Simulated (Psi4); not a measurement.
**Run report: Si2H2F2, interaction calculation**

Si2H2F2, set up with SAPT0/aug-cc-pVDZ, RHF (Psi4 1.11).

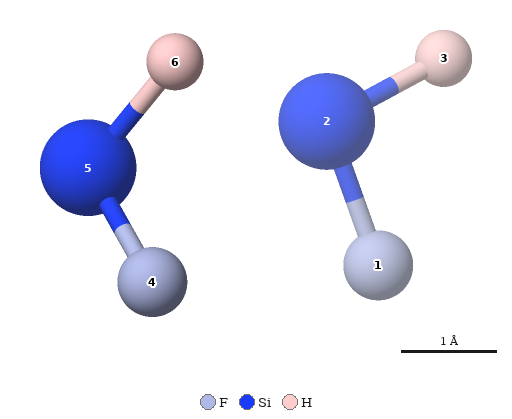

The structure as given in the input (ball-and-stick view, seen at a tilt; atoms are numbered from 1 in the order of the input). Bond lengths as drawn: F–Si 1.61 Å and H–Si 1.54 Å.

### What the run reported

- outcome: refused by the program
- hardware: 1 thread of AMD EPYC (Zen 3), 24 GiB of memory available, shared host

### What went wrong

Some settings of this run were drawn to be unusual or wrong (docc set to [26]). The program refused the input: “Fatal Error: Got 26 alpha electrons, expected 24. DOCC and SOCC must specify the occupation of all electrons or none.”

### Input (job.inp)
```
memory 1600 MB

molecule geom {
  0 1
  F     -1.086530     0.046000    -0.597900
  Si     0.190470     0.651000     0.178200
  H      0.896070    -0.697000     0.419700
  --
  0 1
  F     -2.714130     3.415690     1.222340
  Si    -1.162560     3.823350     1.062640
  H     -0.683820     3.187560     2.381680
  symmetry c1
  no_reorient
  no_com
}

set globals {
  basis       aug-cc-pVDZ
  scf_type    df
  freeze_core true
  docc        [26]
}

energy('sapt0')
```

Launched with:
```bash
psi4 job.inp job.out -n 1
```

### What the program printed
```
Psi4 1.11 release

   => Loading Basis Set <=

    Name: AUG-CC-PVDZ
    Role: ORBITAL
    Keyword: BASIS

   => Loading Basis Set <=

    Name: AUG-CC-PVDZ
    Role: ORBITAL
    Keyword: BASIS

  //>>>>>>>>>>>>>>>>>>>>>>>>>>>>>>>>>>>//
  //              Dimer HF             //
  //<<<<<<<<<<<<<<<<<<<<<<<<<<<<<<<<<<<//

   => Loading Basis Set <=

    Name: AUG-CC-PVDZ
    Role: ORBITAL
    Keyword: BASIS

RuntimeError:
Fatal Error: Got 26 alpha electrons, expected 24.
DOCC and SOCC must specify the occupation of all electrons or none.

Printing out the relevant lines from the Psithon --> Python processed input file:
    core.IO.set_default_namespace("geom")
    core.set_global_option("BASIS", "aug-cc-pVDZ")
    core.set_global_option("SCF_TYPE", "df")
    core.set_global_option("FREEZE_CORE", "true")
    core.set_global_option("DOCC", [26])
--> energy('sapt0')

!----------------------------------------------------------------------------------!
!                                                                                  !
! Fatal Error: Got 26 alpha electrons, expected 24.                                !
! DOCC and SOCC must specify the occupation of all electrons or none.              !
!                                                                                  !
!----------------------------------------------------------------------------------!

    Psi4 run time: 0:00:00.21
```

The Psi4 run behind this (6 atoms in its input) lasted 1.4 s of wall time on one thread of AMD EPYC 7B13 (Zen 3). The machine was shared with other jobs.
